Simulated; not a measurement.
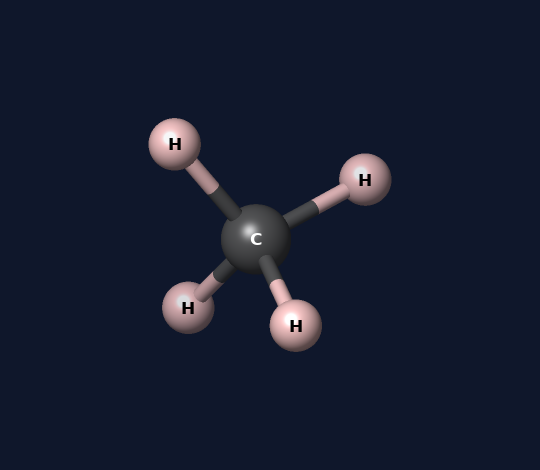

A ball-and-stick model of a molecule.

The computed structure is the end point of a PBE0-D4/def2-TZVP optimisation.

Identify the structure.

The molecule is CH4. This geometry has Td symmetry. Coordination: 1 C tetrahedral.

The parts below concern this one geometry. Atoms keep their numbers from picture to picture.

Geometry

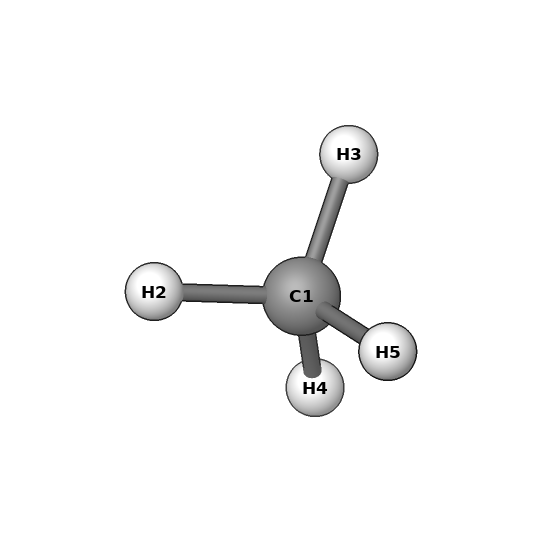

Numbered structure.

Give these bond angles: H2–C1–H3.

```json
{"angle": "H2–C1–H3", "degrees": "109.5"}
```

Electronic properties

Level of theory: RKS PBE0-D4/def2-TZVPP.

**Give the LUMO energy (Kohn–Sham orbital) at this level.**

1.70 eV.

**Estimate the HOMO energy (Kohn–Sham orbital).**

−10.98 eV.

Vibrations

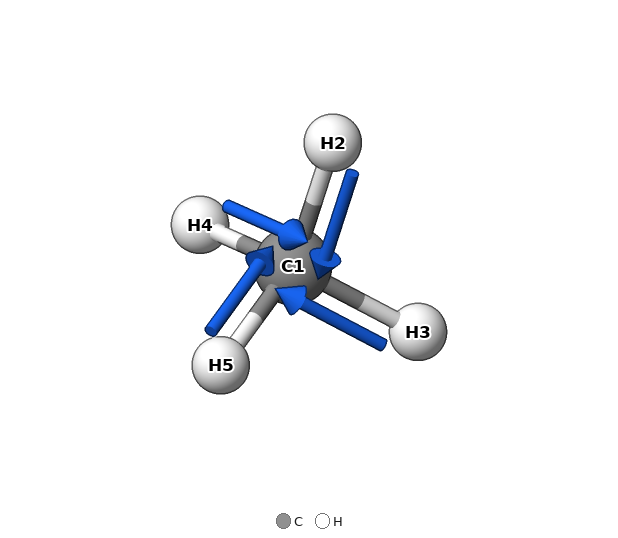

The arrows show one normal mode. Harmonic vibrations computed with RKS PBE0-D4/def2-TZVP at a stationary point of the same level.

**What kind of motion is it?**

Mostly in-phase stretching of 4 C–H bonds.

**At what wavenumber does it lie?**

3047 cm⁻¹; it is mode 6 of 9 counted from the lowest.

Charges

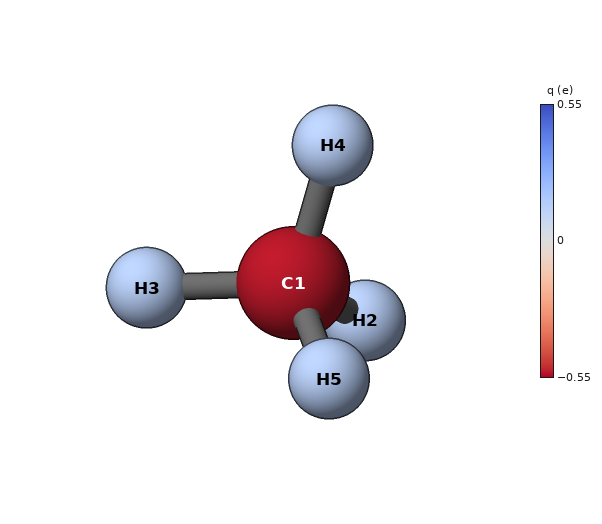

Atoms are coloured by their Mulliken charges. Level of theory: RKS PBE0-D4/def2-TZVP.

Give the Mulliken charges atom by atom.

```
atom  value (e)
  C1      −0.53
  H2       0.13
  H3       0.13
  H4       0.13
  H5       0.13
```

Mulliken values depend strongly on the basis set and can even reverse the polarity of a bond.

Wall time of the runs with 5 atoms in the input: PBE0-D4/def2-TZVPP, 0.56 s; PBE0-D4/def2-TZVP relaxation, 2.8 s; PBE0-D4/def2-TZVP vibrational analysis, 4.1 s. They ran on 4 threads of Intel Xeon at 2.5 GHz. Launch command: `dft run in.yaml --threads 4 --pin off --events-out ev --progress --plain --max-ram 9574MiB`. This isn't a like-for-like benchmark. The hosts were shared, so the times are rough. The program was a development build.
